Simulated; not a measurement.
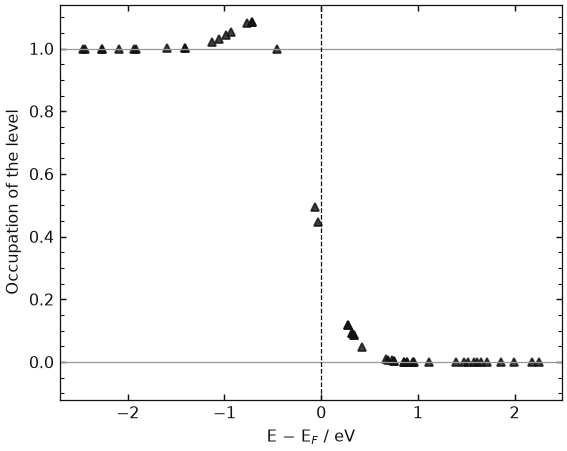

Occupations of the one-electron levels of the k mesh against their energy, from a run on PtSe2, space group R3m, 3 atoms in the cell, 3R (MoS2) bulk type, with the program.

Question: Which smearing scheme was used (Fermi-Dirac, Gaussian, Methfessel-Paxton or cold), and about what width?

Answer: cold (Marzari-Vanderbilt) smearing with a width of 0.5 eV. The occupations overshoot 1 below the Fermi level (up to 1.08) but never turn negative, and they are not symmetric about it.

Question: Is that width safe?

Answer: It is wide: energies, forces and moments pick up smearing errors, and small gaps get partly filled, so it should be reduced or extrapolated to zero width.

Run time: the run behind this (3 atoms in its input) needed 20 s of wall time on 4 threads of Arm Neoverse V1, with a peak memory of 1.1 GiB. The host was shared with other jobs. The program was a development build.
